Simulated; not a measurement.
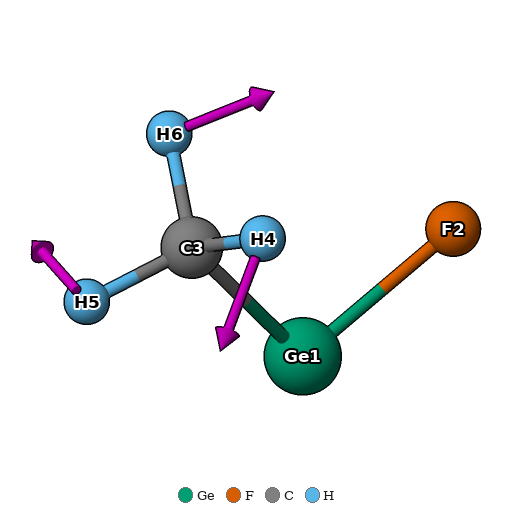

The arrows show one normal mode. Harmonic vibrations computed with RKS PBE0-D4/def2-TZVP at a stationary point of the same level.

**What kind of motion is it?**

A torsion or out-of-plane motion in which bond lengths and bond angles hardly change.

**Estimate its harmonic wavenumber.**

73 cm⁻¹; it is mode 1 of 12 counted from the lowest.

Timing: the PBE0-D4/def2-TZVP vibrational analysis behind this (6 atoms in its input) took 16 s on 8 threads of Arm Neoverse V1. The host was shared, and the program was a development build.
